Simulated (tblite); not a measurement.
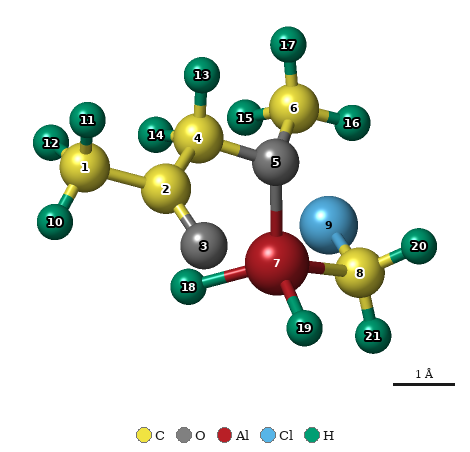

Figure 1. The starting structure (ball-and-stick view, seen at a tilt; atoms are numbered from 1 in the order of the input). Sticks mark near contacts. Bond lengths as drawn: Al–C 2.00 Å, Al–H 1.59 to 1.62 Å, Al–O 1.84 Å, C–C 1.48 to 1.49 Å, C–Cl 1.77 Å, C–H 1.09 to 1.14 Å and C–O 1.24 to 1.40 Å.

**Run report: C5H12AlClO2, geometry relaxation (part 1 of 4)**

System: C5H12AlClO2, SMILES CC(=O)C[O+](C)[AlH2-][CH2]Cl.
Method: GFN2-xTB geometry optimisation, gas phase (tblite 0.8.0).

It belongs to a series of runs on one base structure; here: H on C replaced by COCH3.

### Log
```
step      E/eV     max force
  0    -830.84131    3.657
  1    -831.10274    4.458
  2    -831.34072    1.356
  3    -831.43952    0.662
  4    -831.51545    0.950
  5    -831.56683    0.815
  6    -831.60760    0.481
  7    -831.62869    0.463
  8    -831.64931    0.423
  9    -831.66575    0.379
 10    -831.68550    0.374
 11    -831.70769    0.438
 12    -831.72946    0.443
 13    -831.74963    0.460
 14    -831.77204    0.494
 15    -831.79442    0.369
 16    -831.81492    0.519
 17    -831.83876    0.585
 18    -831.86336    0.519
 19    -831.89163    0.640
 20    -831.92543    0.761
 21    -831.96256    0.765
 22    -832.00297    0.653
 23    -832.04284    0.457
 24    -832.07182    0.456
 25    -832.09124    0.366
 26    -832.11126    0.468
 27    -832.13176    0.466
 28    -832.15583    0.343
 29    -832.17343    0.333
 30    -832.20135    0.376
 31    -832.22685    0.462
 32    -832.24758    0.370
 33    -832.25396    0.578
 34    -832.26579    0.238
 35    -832.27451    0.263
 36    -832.28719    0.360
 37    -832.29841    0.361
 38    -832.30953    0.276
 39    -832.32043    0.261
 40    -832.33263    0.313
 41    -832.34541    0.304
 42    -832.35773    0.282
 43    -832.36774    0.233
 44    -832.37543    0.189
 45    -832.38053    0.193
 46    -832.38432    0.171
 47    -832.38865    0.166
 48    -832.39297    0.181
 49    -832.39675    0.205
 50    -832.39995    0.144
 51    -832.40265    0.100
 52    -832.40465    0.101
 53    -832.40637    0.105
 54    -832.40778    0.107
 55    -832.40922    0.076
 56    -832.41083    0.104
 57    -832.41262    0.143
 58    -832.41436    0.128
 59    -832.41586    0.078
 60    -832.41708    0.081
 61    -832.41808    0.076
 62    -832.41896    0.087
 63    -832.41978    0.066
 64    -832.42061    0.061
 65    -832.42152    0.060
 66    -832.42258    0.079
 67    -832.42369    0.072
 68    -832.42466    0.058
 69    -832.42535    0.042
 70    -832.42579    0.042
 71    -832.42614    0.045
 72    -832.42658    0.047
 73    -832.42722    0.058
 74    -832.42820    0.068
 75    -832.42948    0.079
 76    -832.43092    0.087
 77    -832.43256    0.105
 78    -832.43437    0.092
 79    -832.43602    0.104
 80    -832.43703    0.156
 81    -832.43854    0.080
 82    -832.43982    0.079
 83    -832.44128    0.081
 84    -832.44267    0.113
 85    -832.44409    0.083
 86    -832.44571    0.114
 87    -832.44718    0.105
 88    -832.44772    0.174
 89    -832.44947    0.070
 90    -832.45051    0.070
 91    -832.45149    0.088
 92    -832.45192    0.074
 93    -832.45244    0.048
 94    -832.45285    0.043
 95    -832.45335    0.048
 96    -832.45398    0.068
 97    -832.45470    0.071
 98    -832.45528    0.050
 99    -832.45567    0.036
100    -832.45597    0.041
101    -832.45630    0.046
102    -832.45672    0.048
103    -832.45722    0.059
104    -832.45783    0.071
105    -832.45859    0.061
106    -832.45952    0.073
107    -832.46048    0.068
108    -832.46142    0.070
109    -832.46227    0.081
110    -832.46309    0.063
111    -832.46383    0.057
112    -832.46458    0.077
113    -832.46531    0.069
114    -832.46606    0.066
115    -832.46675    0.067
116    -832.46740    0.077
117    -832.46793    0.077
118    -832.46863    0.070
119    -832.46945    0.058
120    -832.47026    0.067
121    -832.47098    0.073
122    -832.47174    0.065
123    -832.47235    0.042
124    -832.47278    0.047
125    -832.47320    0.051
126    -832.47361    0.047
127    -832.47400    0.040
128    -832.47435    0.042
129    -832.47479    0.057
130    -832.47540    0.073
131    -832.47614    0.065
132    -832.47687    0.064
133    -832.47746    0.053
134    -832.47795    0.052
135    -832.47843    0.065
136    -832.47892    0.047
137    -832.47935    0.047
138    -832.47976    0.057
139    -832.48020    0.055
140    -832.48080    0.054
141    -832.48125    0.050
142    -832.48170    0.037
143    -832.48195    0.037
144    -832.48211    0.025
145    -832.48221    0.018
146    -832.48228    0.015
147    -832.48233    0.017
148    -832.48237    0.014
149    -832.48242    0.016
150    -832.48250    0.019
151    -832.48259    0.022
152    -832.48269    0.020
153    -832.48278    0.017
154    -832.48286    0.017
155    -832.48292    0.015
156    -832.48295    0.010
157    -832.48297    0.008
```

### Trajectory as extended XYZ (Å, eV, eV/Å), 39 of the 158 frames kept, from step=0 to step=157
```
21
Properties=species:S:1:pos:R:3:forces:R:3 step=0 energy=-830.84131
C    -3.2829   -0.5983   -0.1928   -0.5930   0.9050  -0.6500
C    -1.9066   -0.7113    0.3476    0.7440  -3.3610   1.2340
O    -1.5142   -1.7725    0.8500   -0.2710   2.4340  -0.9160
C    -1.0473    0.5074    0.2574   -1.3300   0.4170   1.2400
O     0.2299    0.3143    0.8027   -0.7720   0.5540   0.0410
C     0.8562    1.5511    0.6122    0.6060   1.1650  -0.9590
Al    1.2323   -0.9086   -0.1303    0.1190  -3.0600  -0.6420
C     3.1792   -0.4587   -0.1153    0.1630  -0.1050   0.9930
Cl    3.5789    0.8705   -1.2209    0.2050   0.3980  -0.1890
H    -3.6014   -1.5780   -0.5687   -0.0610   0.3640   0.2870
H    -4.0065   -0.2099    0.5699    0.6490  -0.4440  -0.6550
H    -3.2223    0.1234   -1.0334   -0.4840  -0.3820   0.4010
H    -1.6042    1.2825    0.8747    0.4660  -0.3790  -0.3850
H    -1.0116    0.8929   -0.7594    0.1020  -0.1130  -0.3600
H     0.8393    1.7193   -0.5001    0.4970   0.3130   0.5500
H     1.9059    1.5239    0.9425   -0.4460   0.1100   0.1180
H     0.2655    2.3837    1.0504    0.4740  -0.4150   0.2100
H     0.6310   -1.0800   -1.5907   -0.1920   0.6680   0.1560
H     1.1298   -2.3465    0.6103    0.0700   0.7520   0.0860
H     3.5244   -0.1852    0.9175    0.2650   0.0330  -0.6010
H     3.8158   -1.3030   -0.4144   -0.2120   0.1470   0.0430
21
Properties=species:S:1:pos:R:3:forces:R:3 step=4 energy=-831.51545
C    -3.2860   -0.5911   -0.2166    0.0390  -0.0080  -0.0490
C    -1.9165   -0.7573    0.3603    0.4590  -0.2630   0.1940
O    -1.4750   -1.7625    0.8528   -0.0640   0.3550  -0.2670
C    -1.1032    0.5140    0.2818    0.1250   0.1690   0.2310
O     0.2046    0.3572    0.7897    0.0800  -0.2620  -0.2590
C     0.8700    1.5882    0.5778    0.0040   0.0110  -0.0740
Al    1.2411   -1.1003   -0.1741    0.0380   0.2110  -0.1960
C     3.1704   -0.4625   -0.0819   -0.0310   0.0750  -0.0020
Cl    3.5898    0.8878   -1.2219   -0.0460  -0.0990   0.1410
H    -3.6211   -1.5563   -0.5571   -0.2640  -0.2460  -0.1430
H    -3.9764   -0.2306    0.5410    0.0010   0.0020   0.0730
H    -3.2587    0.1219   -1.0343   -0.1250  -0.0220  -0.0370
H    -1.6054    1.2899    0.8757   -0.1720   0.0550  -0.0110
H    -1.0211    0.8674   -0.7539   -0.2590  -0.1080  -0.1140
H     0.8865    1.7605   -0.5003    0.2900   0.3530  -0.0920
H     1.8856    1.5336    0.9558   -0.0310  -0.0170   0.0860
H     0.3016    2.3755    1.0719    0.1170   0.2350   0.1180
H     0.6068   -1.0260   -1.5866   -0.2570   0.2210  -0.1140
H     1.1310   -2.3262    0.6373   -0.0660  -0.7550   0.5720
H     3.5627   -0.1711    0.9016    0.1650   0.0790  -0.0720
H     3.8044   -1.2950   -0.4101   -0.0040   0.0120   0.0150
21
Properties=species:S:1:pos:R:3:forces:R:3 step=8 energy=-831.64931
C    -3.2820   -0.6096   -0.2271   -0.0280  -0.0730   0.0660
C    -1.8968   -0.7576    0.3582   -0.1430   0.0310  -0.1400
O    -1.4416   -1.7581    0.8328    0.1140  -0.0460  -0.1150
C    -1.1075    0.5306    0.2952   -0.0720  -0.0540  -0.2290
O     0.2186    0.3614    0.7389   -0.0020   0.2090  -0.1540
C     0.8797    1.6072    0.5635    0.1070   0.0730   0.0550
Al    1.2416   -1.1610   -0.1896   -0.1880  -0.0310   0.3780
C     3.1665   -0.4600   -0.0707   -0.0240  -0.0960  -0.0010
Cl    3.5836    0.8816   -1.2046   -0.0790   0.0180  -0.0660
H    -3.6608   -1.5702   -0.5701    0.0780   0.0340   0.0310
H    -3.9596   -0.2404    0.5423    0.0400  -0.0440   0.0630
H    -3.2888    0.1128   -1.0404    0.0190  -0.1060   0.0060
H    -1.6302    1.3042    0.8805    0.1180  -0.0580   0.0060
H    -1.0743    0.8418   -0.7584   -0.1560   0.1080  -0.0230
H     0.9497    1.8352   -0.5063    0.0670   0.1460   0.1030
H     1.8776    1.5311    0.9752    0.1260  -0.0590   0.0520
H     0.3367    2.3995    1.0902    0.0020  -0.0320  -0.0480
H     0.5540   -0.9717   -1.6001   -0.0540  -0.0290   0.1340
H     1.1245   -2.4146    0.7177    0.0400   0.0840  -0.1700
H     3.6011   -0.1540    0.8877   -0.0040  -0.0090   0.0660
H     3.7992   -1.2912   -0.4059    0.0370  -0.0630  -0.0150
21
Properties=species:S:1:pos:R:3:forces:R:3 step=12 energy=-831.72946
C    -3.2910   -0.6360   -0.2182    0.1040   0.0160  -0.0140
C    -1.8915   -0.7600    0.3210    0.2630  -0.0570   0.0150
O    -1.3899   -1.7542    0.7674    0.1170   0.0420  -0.1380
C    -1.1199    0.5444    0.2521    0.0380   0.1290  -0.0440
O     0.2282    0.3995    0.6507   -0.0690  -0.0740  -0.0250
C     0.9185    1.6438    0.5666   -0.1200  -0.0450  -0.0240
Al    1.1872   -1.1714   -0.0974    0.0520  -0.0240  -0.3180
C     3.1615   -0.4830   -0.0573   -0.1170   0.0040   0.0370
Cl    3.5458    0.8700   -1.2065   -0.1450  -0.1470   0.0280
H    -3.6690   -1.5887   -0.5715    0.0280  -0.1230   0.1460
H    -3.9408   -0.2603    0.5698   -0.0360  -0.0600   0.0140
H    -3.3038    0.0710   -1.0399   -0.0830   0.0820  -0.0460
H    -1.6152    1.2932    0.8823   -0.0480   0.0570   0.0500
H    -1.1647    0.8682   -0.7907    0.0560   0.1980  -0.1450
H     1.0211    1.9390   -0.4785    0.1290   0.0480  -0.0560
H     1.9057    1.5089    1.0043   -0.1240   0.0330  -0.0170
H     0.3597    2.4171    1.0955    0.0120   0.0330   0.1890
H     0.4985   -0.9509   -1.5579    0.0850  -0.1770   0.3970
H     1.1292   -2.4766    0.7367    0.0070   0.1350  -0.0710
H     3.6188   -0.1516    0.8867   -0.0310  -0.0950  -0.0120
H     3.8027   -1.3055   -0.4062   -0.1180   0.0240   0.0360
21
Properties=species:S:1:pos:R:3:forces:R:3 step=17 energy=-831.83876
C    -3.2715   -0.6679   -0.2107    0.0430  -0.0770   0.0280
C    -1.8357   -0.7465    0.2538   -0.0750   0.0900  -0.0840
O    -1.2723   -1.7314    0.6458    0.0930   0.2460  -0.1310
C    -1.1259    0.5984    0.1861   -0.0140  -0.0360  -0.0720
O     0.2306    0.4478    0.5375   -0.0300   0.2010   0.0030
C     0.9306    1.6864    0.5652    0.0400   0.0480   0.0980
Al    1.1601   -1.1896   -0.0704    0.0620  -0.2210   0.2840
C     3.1182   -0.5129   -0.0275   -0.0030  -0.0270   0.0100
Cl    3.4457    0.8108   -1.2075   -0.1000   0.0460  -0.1070
H    -3.6523   -1.6404   -0.5161    0.1600  -0.0080   0.0420
H    -3.9114   -0.3081    0.5960    0.1310  -0.0010   0.0340
H    -3.3495    0.0348   -1.0373   -0.0610  -0.0680   0.0190
H    -1.6139    1.2928    0.8858   -0.0310   0.0360  -0.0760
H    -1.2390    0.9688   -0.8476    0.1600   0.0760   0.2170
H     1.1282    2.0614   -0.4432   -0.1680  -0.0060   0.0380
H     1.8896    1.4921    1.0320    0.0790  -0.0190   0.0890
H     0.3902    2.4313    1.1559   -0.0870  -0.0400  -0.0140
H     0.4510   -0.9991   -1.4181   -0.1330  -0.1440  -0.5510
H     1.1427   -2.5053    0.7353    0.0750   0.0450   0.0450
H     3.6192   -0.1820    0.8885   -0.0320   0.0260   0.1310
H     3.7566   -1.3247   -0.3945   -0.1130  -0.1650  -0.0030
21
Properties=species:S:1:pos:R:3:forces:R:3 step=21 energy=-831.96256
C    -3.2333   -0.7140   -0.1990   -0.0060   0.0820   0.0250
C    -1.7744   -0.6830    0.1487    0.0920  -0.0400   0.1670
O    -1.1064   -1.6294    0.4669    0.0080  -0.1480  -0.0460
C    -1.1231    0.6788    0.1209   -0.0060   0.1680   0.0440
O     0.2391    0.5319    0.4262   -0.0440  -0.2840   0.2020
C     0.9461    1.7467    0.5911   -0.0140  -0.0840   0.1030
Al    1.1379   -1.2333   -0.0227   -0.6390  -0.0630  -0.4160
C     3.0708   -0.5471    0.0137   -0.1570  -0.0640   0.0010
Cl    3.2906    0.7374   -1.2329    0.0410  -0.0860   0.0530
H    -3.5731   -1.7176   -0.4351    0.1510  -0.0360  -0.0770
H    -3.8316   -0.3626    0.6379    0.0720   0.0310   0.1840
H    -3.4252   -0.0308   -1.0214   -0.0280  -0.1010  -0.1220
H    -1.6345    1.3075    0.8591    0.0320   0.1720   0.1310
H    -1.2543    1.1243   -0.8623    0.0020   0.1390  -0.3260
H     1.1833    2.1839   -0.3788   -0.0940   0.1640   0.0180
H     1.8724    1.4728    1.0828    0.1520   0.0890   0.0480
H     0.3915    2.4363    1.2281   -0.0980   0.0940  -0.0060
H     0.3818   -1.1291   -1.4284    0.3760  -0.0910  -0.0930
H     1.1838   -2.5456    0.7725    0.0690  -0.0570   0.1940
H     3.5984   -0.2161    0.9173    0.0830   0.0800  -0.1510
H     3.6511   -1.3940   -0.3757    0.0060   0.0350   0.0660
21
Properties=species:S:1:pos:R:3:forces:R:3 step=25 energy=-832.09124
C    -3.1917   -0.7269   -0.1816   -0.0030  -0.0750   0.1070
C    -1.7292   -0.6162    0.1018   -0.0970   0.1690  -0.1860
O    -0.9993   -1.5507    0.3295    0.0210  -0.1480  -0.2570
C    -1.1143    0.7645    0.0987    0.0380  -0.0750   0.0300
O     0.2288    0.5519    0.4506   -0.0300   0.0730  -0.0310
C     0.9334    1.7603    0.6430   -0.0210   0.1140   0.0490
Al    1.0371   -1.2921   -0.0958    0.2600   0.0130   0.2570
C     2.9900   -0.5817    0.0403   -0.2150  -0.0680  -0.0510
Cl    3.1874    0.6652   -1.2518    0.0050  -0.1230   0.0500
H    -3.4416   -1.7677   -0.3776   -0.0490   0.0710  -0.0080
H    -3.7459   -0.3878    0.6944   -0.0400  -0.0330  -0.0300
H    -3.4812   -0.0966   -1.0223    0.0820  -0.0840   0.0680
H    -1.6477    1.3713    0.8491    0.1460   0.1060  -0.0320
H    -1.1791    1.2670   -0.8835   -0.1180  -0.2350   0.1610
H     1.1274    2.2358   -0.3204    0.0840   0.0900   0.0290
H     1.8750    1.4972    1.1198   -0.0530   0.1220  -0.0290
H     0.3464    2.4347    1.2774    0.1330  -0.0310   0.0740
H     0.4441   -1.2997   -1.5622    0.1840   0.0040  -0.0230
H     1.2345   -2.5342    0.8336   -0.1890   0.0220   0.0200
H     3.5693   -0.2290    0.9090   -0.1390   0.0110  -0.2330
H     3.5477   -1.4484   -0.3430    0.0010   0.0750   0.0320
21
Properties=species:S:1:pos:R:3:forces:R:3 step=29 energy=-832.17343
C    -3.1657   -0.7555   -0.1576   -0.0940   0.0100  -0.0610
C    -1.7022   -0.5788    0.0342    0.1060  -0.2380   0.1940
O    -0.9282   -1.5122    0.1545    0.0290   0.0450  -0.1650
C    -1.1123    0.8083    0.0786    0.0260  -0.0320   0.0750
O     0.2390    0.6108    0.3990    0.0480  -0.1070  -0.0370
C     0.9406    1.8050    0.6635    0.0270   0.0610   0.0580
Al    1.0158   -1.3190   -0.0654   -0.1090  -0.0850  -0.1470
C     2.9134   -0.6201    0.0531    0.2890   0.0690  -0.1040
Cl    3.1009    0.5890   -1.2551   -0.0930   0.0940  -0.2580
H    -3.3911   -1.8005   -0.3409    0.0070  -0.0900   0.0550
H    -3.7000   -0.4232    0.7296   -0.0490   0.0250   0.0250
H    -3.5078   -0.1687   -1.0025   -0.0710   0.1360  -0.0710
H    -1.6189    1.4174    0.8377   -0.0290   0.0560   0.1040
H    -1.2201    1.3115   -0.8913   -0.0210  -0.0780  -0.0700
H     1.1686    2.3391   -0.2573   -0.0110   0.0830  -0.1050
H     1.8686    1.5220    1.1443    0.1260  -0.0150   0.0380
H     0.3643    2.4415    1.3346   -0.0750   0.0940   0.1240
H     0.4958   -1.3808   -1.5793    0.2730  -0.0270   0.0550
H     1.2100   -2.5599    0.8866   -0.3070   0.1160   0.0570
H     3.5322   -0.2356    0.8621   -0.0510   0.0910   0.2870
H     3.4880   -1.4736   -0.3192   -0.0220  -0.2100  -0.0520
```

Run time: the GFN2-xTB geometry optimisation behind this (21 atoms in its input) needed 1.7 s of wall time on one thread of Arm Neoverse V1, with a peak memory of 0.17 GiB. The host was shared with other jobs, which can slow a run.
